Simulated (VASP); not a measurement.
**Geometry relaxation, with input and output: C (part 1 of 9)**

System: C (defect cell, 215 atoms in the cell).
Method: Kohn-Sham DFT of a periodic cell, PBE, VASP PAW PBE potentials, recommended (VASP 6.6.1).

The run did not end well.

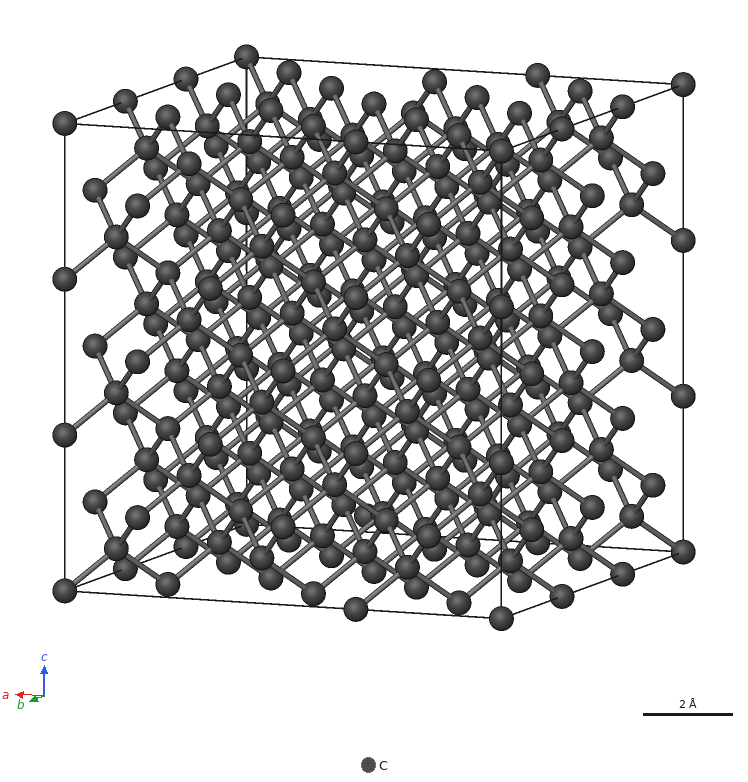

Figure 1. The starting structure (ball-and-stick view of the cell of the calculation, seen at an oblique angle).

## INCAR
```
ALGO     = Normal         # electronic algorithm
EDIFF    = 1E-6           # SCF threshold, eV
EDIFFG   = -0.01          # ionic threshold
ENCUT    = 450            # plane-wave cutoff, eV
GGA      = PE             # functional
IBRION   = 2              # ionic algorithm
ISIF     = 2              # what is computed and relaxed
ISMEAR   = -1             # smearing method
LASPH    = True           # aspherical terms in the spheres
LCHARG   = False          # write CHGCAR
LREAL    = False          # projectors in reciprocal space
LWAVE    = False          # write WAVECAR
NELM     = 60             # most SCF steps
NSW      = 60             # ionic steps
PREC     = Accurate       # precision mode
SIGMA    = 0.05           # smearing width, eV
```

## KPOINTS
```
k-points
0
Gamma
  1 1 1
```

## POSCAR
```
C
1.0
   10.7160000000      0.0000000000      0.0000000000
    0.0000000000     10.7160000000      0.0000000000
    0.0000000000      0.0000000000     10.7160000000
C
215
Direct
    0.8333333333      0.1666666667      0.0000000000
    0.8333333333      0.0000000000      0.1666666667
    0.3333333333      0.0000000000      0.0000000000
    0.5000000000      0.1666666667      0.0000000000
    0.6666666667      0.3333333333      0.0000000000
    0.8333333333      0.5000000000      0.0000000000
    0.5000000000      0.0000000000      0.1666666667
    0.6666666667      0.1666666667      0.1666666667
    0.8333333333      0.3333333333      0.1666666667
    0.6666666667      0.0000000000      0.3333333333
    0.8333333333      0.1666666667      0.3333333333
    0.8333333333      0.0000000000      0.5000000000
    0.0000000000      0.0000000000      0.0000000000
    0.1666666667      0.1666666667      0.0000000000
    0.3333333333      0.3333333333      0.0000000000
    0.5000000000      0.5000000000      0.0000000000
    0.6666666667      0.6666666667      0.0000000000
    0.8333333333      0.8333333333      0.0000000000
    0.1666666667      0.0000000000      0.1666666667
    0.3333333333      0.1666666667      0.1666666667
    0.5000000000      0.3333333333      0.1666666667
    0.6666666667      0.5000000000      0.1666666667
    0.8333333333      0.6666666667      0.1666666667
    0.3333333333      0.0000000000      0.3333333333
    0.5000000000      0.1666666667      0.3333333333
    0.6666666667      0.3333333333      0.3333333333
    0.8333333333      0.5000000000      0.3333333333
    0.5000000000      0.0000000000      0.5000000000
    0.6666666667      0.1666666667      0.5000000000
    0.8333333333      0.3333333333      0.5000000000
    0.6666666667      0.0000000000      0.6666666667
    0.8333333333      0.1666666667      0.6666666667
    0.8333333333      0.0000000000      0.8333333333
    0.0000000000      0.3333333333      0.0000000000
    0.1666666667      0.5000000000      0.0000000000
    0.3333333333      0.6666666667      0.0000000000
    0.5000000000      0.8333333333      0.0000000000
    1.0000000000      0.1666666667      0.1666666667
    0.1666666667      0.3333333333      0.1666666667
    0.3333333333      0.5000000000      0.1666666667
    0.5000000000      0.6666666667      0.1666666667
    0.6666666667      0.8333333333      0.1666666667
    0.0000000000      0.0000000000      0.3333333333
    0.1666666667      0.1666666667      0.3333333333
    0.3333333333      0.3333333333      0.3333333333
    0.5000000000      0.5000000000      0.3333333333
    0.6666666667      0.6666666667      0.3333333333
    0.8333333333      0.8333333333      0.3333333333
    0.1666666667      0.0000000000      0.5000000000
    0.3333333333      0.1666666667      0.5000000000
    0.5000000000      0.3333333333      0.5000000000
    0.6666666667      0.5000000000      0.5000000000
    0.8333333333      0.6666666667      0.5000000000
    0.3333333333      0.0000000000      0.6666666667
    0.5000000000      0.1666666667      0.6666666667
    0.6666666667      0.3333333333      0.6666666667
    0.8333333333      0.5000000000      0.6666666667
    0.5000000000      0.0000000000      0.8333333333
    0.6666666667      0.1666666667      0.8333333333
    0.8333333333      0.3333333333      0.8333333333
    0.0000000000      0.6666666667      0.0000000000
    0.1666666667      0.8333333333      0.0000000000
    1.0000000000      0.5000000000      0.1666666667
    0.1666666667      0.6666666667      0.1666666667
    0.3333333333      0.8333333333      0.1666666667
    1.0000000000      0.3333333333      0.3333333333
    0.1666666667      0.5000000000      0.3333333333
    0.3333333333      0.6666666667      0.3333333333
    0.5000000000      0.8333333333      0.3333333333
    1.0000000000      0.1666666667      0.5000000000
    0.1666666667      0.3333333333      0.5000000000
    0.3333333333      0.5000000000      0.5000000000
    0.5000000000      0.6666666667      0.5000000000
    0.6666666667      0.8333333333      0.5000000000
    0.0000000000      0.0000000000      0.6666666667
    0.1666666667      0.1666666667      0.6666666667
    0.3333333333      0.3333333333      0.6666666667
    0.5000000000      0.5000000000      0.6666666667
    0.6666666667      0.6666666667      0.6666666667
    0.8333333333      0.8333333333      0.6666666667
    0.1666666667      0.0000000000      0.8333333333
    0.3333333333      0.1666666667      0.8333333333
    0.5000000000      0.3333333333      0.8333333333
    0.6666666667      0.5000000000      0.8333333333
    0.8333333333      0.6666666667      0.8333333333
    1.0000000000      0.8333333333      0.1666666667
    1.0000000000      0.6666666667      0.3333333333
    0.1666666667      0.8333333333      0.3333333333
    1.0000000000      0.5000000000      0.5000000000
    0.1666666667      0.6666666667      0.5000000000
    0.3333333333      0.8333333333      0.5000000000
    1.0000000000      0.3333333333      0.6666666667
    0.1666666667      0.5000000000      0.6666666667
    0.3333333333      0.6666666667      0.6666666667
    0.5000000000      0.8333333333      0.6666666667
    1.0000000000      0.1666666667      0.8333333333
    0.1666666667      0.3333333333      0.8333333333
    0.3333333333      0.5000000000      0.8333333333
    0.5000000000      0.6666666667      0.8333333333
    0.6666666667      0.8333333333      0.8333333333
    1.0000000000      0.8333333333      0.5000000000
    1.0000000000      0.6666666667      0.6666666667
    0.1666666667      0.8333333333      0.6666666667
    1.0000000000      0.5000000000      0.8333333333
    0.1666666667      0.6666666667      0.8333333333
    0.3333333333      0.8333333333      0.8333333333
    1.0000000000      0.8333333333      0.8333333333
    0.7083333333      0.0416666667      0.0416666667
    0.9166666667      0.2500000000      0.0833333333
    0.9166666667      0.0833333333      0.2500000000
    0.4166666667      0.0833333333      0.0833333333
    0.5833333333      0.2500000000      0.0833333333
    0.7500000000      0.4166666667      0.0833333333
    0.9166666667      0.5833333333      0.0833333333
    0.5833333333      0.0833333333      0.2500000000
    0.7500000000      0.2500000000      0.2500000000
    0.9166666667      0.4166666667      0.2500000000
    0.7500000000      0.0833333333      0.4166666667
    0.9166666667      0.2500000000      0.4166666667
    0.9166666667      0.0833333333      0.5833333333
    0.0833333333      0.0833333333      0.0833333333
    0.2500000000      0.2500000000      0.0833333333
    0.4166666667      0.4166666667      0.0833333333
    0.5833333333      0.5833333333      0.0833333333
    0.7500000000      0.7500000000      0.0833333333
    0.9166666667      0.9166666667      0.0833333333
    0.2500000000      0.0833333333      0.2500000000
    0.4166666667      0.2500000000      0.2500000000
    0.5833333333      0.4166666667      0.2500000000
    0.7500000000      0.5833333333      0.2500000000
    0.9166666667      0.7500000000      0.2500000000
    0.4166666667      0.0833333333      0.4166666667
    0.5833333333      0.2500000000      0.4166666667
    0.7500000000      0.4166666667      0.4166666667
    0.9166666667      0.5833333333      0.4166666667
    0.5833333333      0.0833333333      0.5833333333
    0.7500000000      0.2500000000      0.5833333333
    0.9166666667      0.4166666667      0.5833333333
    0.7500000000      0.0833333333      0.7500000000
    0.9166666667      0.2500000000      0.7500000000
    0.9166666667      0.0833333333      0.9166666667
    0.0833333333      0.4166666667      0.0833333333
    0.2500000000      0.5833333333      0.0833333333
    0.4166666667      0.7500000000      0.0833333333
    0.5833333333      0.9166666667      0.0833333333
    0.0833333333      0.2500000000      0.2500000000
    0.2500000000      0.4166666667      0.2500000000
    0.4166666667      0.5833333333      0.2500000000
    0.5833333333      0.7500000000      0.2500000000
    0.7500000000      0.9166666667      0.2500000000
    0.0833333333      0.0833333333      0.4166666667
    0.2500000000      0.2500000000      0.4166666667
    0.4166666667      0.4166666667      0.4166666667
    0.5833333333      0.5833333333      0.4166666667
    0.7500000000      0.7500000000      0.4166666667
    0.9166666667      0.9166666667      0.4166666667
    0.2500000000      0.0833333333      0.5833333333
    0.4166666667      0.2500000000      0.5833333333
    0.5833333333      0.4166666667      0.5833333333
    0.7500000000      0.5833333333      0.5833333333
    0.9166666667      0.7500000000      0.5833333333
    0.4166666667      0.0833333333      0.7500000000
    0.5833333333      0.2500000000      0.7500000000
    0.7500000000      0.4166666667      0.7500000000
    0.9166666667      0.5833333333      0.7500000000
    0.5833333333      0.0833333333      0.9166666667
    0.7500000000      0.2500000000      0.9166666667
    0.9166666667      0.4166666667      0.9166666667
    0.0833333333      0.7500000000      0.0833333333
    0.2500000000      0.9166666667      0.0833333333
    0.0833333333      0.5833333333      0.2500000000
    0.2500000000      0.7500000000      0.2500000000
    0.4166666667      0.9166666667      0.2500000000
    0.0833333333      0.4166666667      0.4166666667
    0.2500000000      0.5833333333      0.4166666667
    0.4166666667      0.7500000000      0.4166666667
    0.5833333333      0.9166666667      0.4166666667
    0.0833333333      0.2500000000      0.5833333333
    0.2500000000      0.4166666667      0.5833333333
    0.4166666667      0.5833333333      0.5833333333
    0.5833333333      0.7500000000      0.5833333333
    0.7500000000      0.9166666667      0.5833333333
    0.0833333333      0.0833333333      0.7500000000
    0.2500000000      0.2500000000      0.7500000000
    0.4166666667      0.4166666667      0.7500000000
    0.5833333333      0.5833333333      0.7500000000
    0.7500000000      0.7500000000      0.7500000000
    0.9166666667      0.9166666667      0.7500000000
    0.2500000000      0.0833333333      0.9166666667
    0.4166666667      0.2500000000      0.9166666667
    0.5833333333      0.4166666667      0.9166666667
    0.7500000000      0.5833333333      0.9166666667
    0.9166666667      0.7500000000      0.9166666667
    0.0833333333      0.9166666667      0.2500000000
    0.0833333333      0.7500000000      0.4166666667
    0.2500000000      0.9166666667      0.4166666667
    0.0833333333      0.5833333333      0.5833333333
    0.2500000000      0.7500000000      0.5833333333
    0.4166666667      0.9166666667      0.5833333333
    0.0833333333      0.4166666667      0.7500000000
    0.2500000000      0.5833333333      0.7500000000
    0.4166666667      0.7500000000      0.7500000000
    0.5833333333      0.9166666667      0.7500000000
    0.0833333333      0.2500000000      0.9166666667
    0.2500000000      0.4166666667      0.9166666667
    0.4166666667      0.5833333333      0.9166666667
    0.5833333333      0.7500000000      0.9166666667
    0.7500000000      0.9166666667      0.9166666667
    0.0833333333      0.9166666667      0.5833333333
    0.0833333333      0.7500000000      0.7500000000
    0.2500000000      0.9166666667      0.7500000000
    0.0833333333      0.5833333333      0.9166666667
    0.2500000000      0.7500000000      0.9166666667
    0.4166666667      0.9166666667      0.9166666667
    0.0833333333      0.9166666667      0.9166666667
```

Hardware: 1 thread of AMD EPYC (Zen 5), 192 GiB of memory available, shared host.

Command:
```bash
cat potpaw_PBE.64/C/POTCAR > POTCAR
mpirun -np 1 vasp_std > vasp.out
```

## OSZICAR
```
N       E                     dE             d eps       ncg     rms          rms(c)
DAV:   1     0.270792573532E+04    0.27079E+04   -0.42311E+05  1076   0.140E+03
DAV:   2    -0.176552455747E+04   -0.44735E+04   -0.42870E+04  1310   0.286E+02
DAV:   3    -0.200434426158E+04   -0.23882E+03   -0.23672E+03  1296   0.646E+01
DAV:   4    -0.200995472971E+04   -0.56105E+01   -0.55980E+01  1328   0.997E+00
DAV:   5    -0.201007752584E+04   -0.12280E+00   -0.12263E+00  1296   0.149E+00    0.574E+01
DAV:   6    -0.195965667938E+04    0.50421E+02   -0.37192E+01  1248   0.790E+00    0.343E+01
DAV:   7    -0.194294809905E+04    0.16709E+02   -0.44474E+01  1216   0.868E+00    0.760E+00
DAV:   8    -0.194306011246E+04   -0.11201E+00   -0.10770E+00  1296   0.143E+00    0.349E+00
DAV:   9    -0.194305027664E+04    0.98358E-02   -0.20297E-01  1256   0.668E-01    0.396E-01
DAV:  10    -0.194304908996E+04    0.11867E-02   -0.18996E-02  1280   0.190E-01    0.166E-01
DAV:  11    -0.194305011967E+04   -0.10297E-02   -0.27997E-03  1272   0.819E-02    0.838E-02
DAV:  12    -0.194305032926E+04   -0.20959E-03   -0.24053E-04  1296   0.244E-02    0.383E-02
DAV:  13    -0.194305044022E+04   -0.11095E-03   -0.11137E-04  1240   0.179E-02    0.103E-02
DAV:  14    -0.194305044168E+04   -0.14590E-05   -0.10352E-05  1336   0.614E-03    0.370E-03
DAV:  15    -0.194305044266E+04   -0.98476E-06   -0.33115E-06  1016   0.275E-03
   1 F= -.19430504E+04 E0= -.19429811E+04  d E =-.194305E+04
       N       E                     dE             d eps       ncg     rms          rms(c)
DAV:   1    -0.194183240075E+04    0.12180E+01   -0.37194E+02  1148   0.267E+01    0.475E+00
DAV:   2    -0.194250448147E+04   -0.67208E+00   -0.80845E+00  1320   0.386E+00    0.241E+00
DAV:   3    -0.194243874953E+04    0.65732E-01   -0.22862E-01  1264   0.777E-01    0.151E+00
DAV:   4    -0.194241829675E+04    0.20453E-01   -0.10851E-01  1296   0.520E-01    0.419E-01
DAV:   5    -0.194241936366E+04   -0.10669E-02   -0.18050E-02  1272   0.187E-01    0.192E-01
DAV:   6    -0.194241948406E+04   -0.12040E-03   -0.14195E-03  1296   0.576E-02    0.677E-02
DAV:   7    -0.194241945485E+04    0.29217E-04   -0.31585E-04  1272   0.277E-02    0.211E-02
DAV:   8    -0.194241946041E+04   -0.55609E-05   -0.43426E-05  1272   0.886E-03    0.944E-03
DAV:   9    -0.194241946044E+04   -0.35798E-07   -0.34110E-06  1080   0.367E-03
   2 F= -.19424195E+04 E0= -.19423501E+04  d E =0.630982E+00
       N       E                     dE             d eps       ncg     rms          rms(c)
DAV:   1    -0.194362254902E+04   -0.12031E+01   -0.12596E+02  1108   0.158E+01    0.216E+00
DAV:   2    -0.194384289270E+04   -0.22034E+00   -0.27381E+00  1320   0.219E+00    0.147E+00
DAV:   3    -0.194382580749E+04    0.17085E-01   -0.77844E-02  1280   0.419E-01    0.106E+00
DAV:   4    -0.194381669194E+04    0.91155E-02   -0.28441E-02  1288   0.261E-01    0.329E-01
DAV:   5    -0.194381686424E+04   -0.17230E-03   -0.66241E-03  1296   0.114E-01    0.120E-01
DAV:   6    -0.194381681775E+04    0.46483E-04   -0.61182E-04  1296   0.409E-02    0.482E-02
DAV:   7    -0.194381681418E+04    0.35736E-05   -0.16551E-04  1296   0.197E-02    0.124E-02
DAV:   8    -0.194381681417E+04    0.15483E-07   -0.24479E-05  1272   0.747E-03    0.423E-03
DAV:   9    -0.194381681420E+04   -0.31898E-07   -0.33939E-06  1056   0.272E-03
   3 F= -.19438168E+04 E0= -.19437475E+04  d E =-.766372E+00
       N       E                     dE             d eps       ncg     rms          rms(c)
DAV:   1    -0.194397910141E+04   -0.16229E+00   -0.50567E+01  1100   0.107E+01    0.126E+00
DAV:   2    -0.194404316416E+04   -0.64063E-01   -0.80559E-01  1320   0.122E+00    0.845E-01
DAV:   3    -0.194403566033E+04    0.75038E-02   -0.23567E-02  1336   0.269E-01    0.462E-01
DAV:   4    -0.194403479064E+04    0.86969E-03   -0.12232E-02  1312   0.180E-01    0.130E-01
DAV:   5    -0.194403481052E+04   -0.19881E-04   -0.21811E-03  1280   0.682E-02    0.705E-02
DAV:   6    -0.194403482005E+04   -0.95249E-05   -0.24929E-04  1312   0.245E-02    0.249E-02
DAV:   7    -0.194403481497E+04    0.50798E-05   -0.40972E-05  1272   0.974E-03    0.771E-03
DAV:   8    -0.194403481551E+04   -0.53765E-06   -0.61339E-06  1096   0.341E-03
   4 F= -.19440348E+04 E0= -.19439655E+04  d E =-.218001E+00
       N       E                     dE             d eps       ncg     rms          rms(c)
DAV:   1    -0.194403761504E+04   -0.28001E-02   -0.63731E-01  1120   0.121E+00    0.136E-01
DAV:   2    -0.194403841840E+04   -0.80336E-03   -0.10150E-02  1320   0.136E-01    0.949E-02
DAV:   3    -0.194403832088E+04    0.97518E-04   -0.31366E-04  1336   0.312E-02    0.498E-02
DAV:   4    -0.194403831285E+04    0.80287E-05   -0.15183E-04  1320   0.196E-02    0.150E-02
DAV:   5    -0.194403831260E+04    0.25627E-06   -0.22467E-05  1288   0.709E-03    0.796E-03
DAV:   6    -0.194403831256E+04    0.39756E-07   -0.33574E-06  1080   0.298E-03
   5 F= -.19440383E+04 E0= -.19439690E+04  d E =-.221498E+00
       N       E                     dE             d eps       ncg     rms          rms(c)
DAV:   1    -0.194406602410E+04   -0.27712E-01   -0.22414E+01  1100   0.732E+00    0.824E-01
DAV:   2    -0.194409399904E+04   -0.27975E-01   -0.36186E-01  1328   0.829E-01    0.558E-01
DAV:   3    -0.194409067814E+04    0.33209E-02   -0.10150E-02  1296   0.174E-01    0.291E-01
DAV:   4    -0.194409028273E+04    0.39541E-03   -0.44437E-03  1304   0.105E-01    0.750E-02
DAV:   5    -0.194409028607E+04   -0.33439E-05   -0.66424E-04  1272   0.392E-02    0.383E-02
DAV:   6    -0.194409028999E+04   -0.39190E-05   -0.91826E-05  1312   0.148E-02    0.117E-02
DAV:   7    -0.194409028860E+04    0.13969E-05   -0.12129E-05  1272   0.521E-03    0.453E-03
DAV:   8    -0.194409028871E+04   -0.11467E-06   -0.14888E-06   824   0.183E-03
   6 F= -.19440903E+04 E0= -.19440210E+04  d E =-.519762E-01
       N       E                     dE             d eps       ncg     rms          rms(c)
DAV:   1    -0.194409939255E+04   -0.91040E-02   -0.19747E+00  1120   0.217E+00    0.241E-01
DAV:   2    -0.194410183537E+04   -0.24428E-02   -0.31678E-02  1328   0.245E-01    0.165E-01
DAV:   3    -0.194410153917E+04    0.29620E-03   -0.91786E-04  1296   0.522E-02    0.842E-02
DAV:   4    -0.194410150955E+04    0.29621E-04   -0.38657E-04  1304   0.305E-02    0.226E-02
DAV:   5    -0.194410150906E+04    0.49009E-06   -0.54163E-05  1280   0.114E-02    0.112E-02
DAV:   6    -0.194410150941E+04   -0.34596E-06   -0.82297E-06  1288   0.442E-03
   7 F= -.19441015E+04 E0= -.19440322E+04  d E =-.631969E-01
       N       E                     dE             d eps       ncg     rms          rms(c)
DAV:   1    -0.194412399465E+04   -0.22486E-01   -0.77072E+00  1100   0.429E+00    0.484E-01
DAV:   2    -0.194413280463E+04   -0.88100E-02   -0.12275E-01  1312   0.483E-01    0.331E-01
DAV:   3    -0.194413152243E+04    0.12822E-02   -0.39742E-03  1296   0.104E-01    0.156E-01
DAV:   4    -0.194413142738E+04    0.95054E-04   -0.12472E-03  1296   0.519E-02    0.449E-02
DAV:   5    -0.194413142580E+04    0.15754E-05   -0.14873E-04  1280   0.186E-02    0.184E-02
DAV:   6    -0.194413142712E+04   -0.13163E-05   -0.20298E-05  1288   0.681E-03    0.561E-03
DAV:   7    -0.194413142670E+04    0.42545E-06   -0.22064E-06   840   0.242E-03
```

## Parts of OUTCAR
```
EDIFF = 1E-6
   EDIFFG = -0.01
   ENCUT = 450
   GGA = PE
   IBRION = 2
   ISIF = 2
   ISMEAR = -1
   LASPH = True
   LREAL = False
   NELM = 60
   NSW = 60
   PREC = Accurate
```

The PBE relaxation behind this (215 atoms in its input) was stopped at its time limit after 2.5 h of wall time on one MPI rank of AMD EPYC 9R45 (Zen 5). The machine was shared with other jobs.
